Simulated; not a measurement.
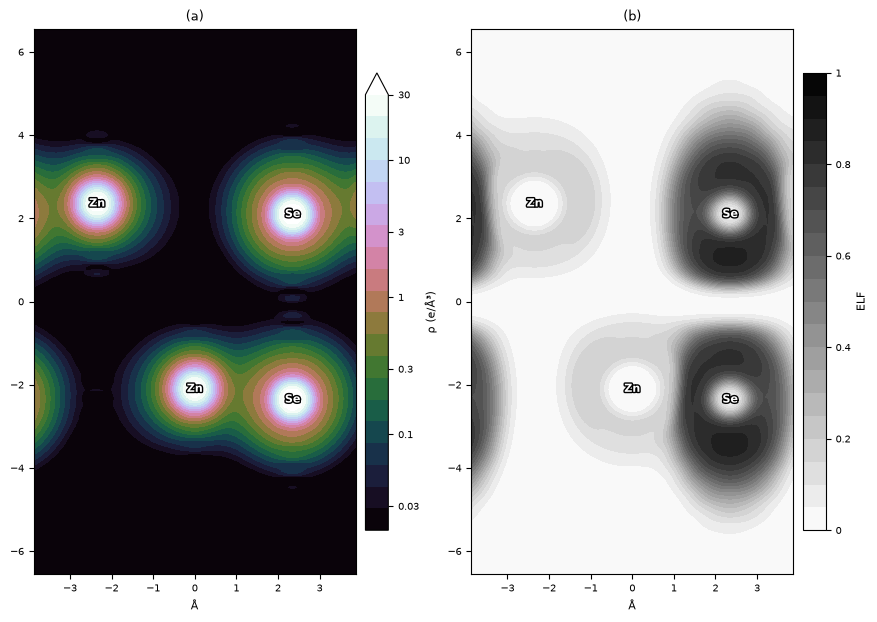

Figure. ZnSe (slab). (a) valence electron density; (b) electron localisation function on the (110) plane of the calculation cell, a cut from vacuum to vacuum.

A point of a scan over the structure, not its minimum; PAW files of the earlier set (soft_1).

All numbers below come from DFT PBE+D3(BJ), scalar-relativistic, plane waves, PAW.

Question: Read the bonding off the picture.

Answer: Atoms in the plane: Zn and Se.
Zn–Se (2.36 Å): ρ at the midpoint is about 0.54 e/Å³; the ELF is about 0.60 at the midpoint.
The density dies away to nearly zero in the vacuum.
The ELF also peaks beside Se, away from the bonds: lone-pair regions.

Question: Does the calculation make it a metal, or give it a gap?

Answer: It is gapped, with a Kohn–Sham gap of 1.3 eV on the k-point mesh (the band edges may lie off the mesh, which would make the gap smaller).

The PBE+D3(BJ) single point behind this (4 atoms in its input) took 16 s on one thread of Arm Neoverse V1, with a peak memory of 0.44 GiB. The host was shared, and the program was a development build.
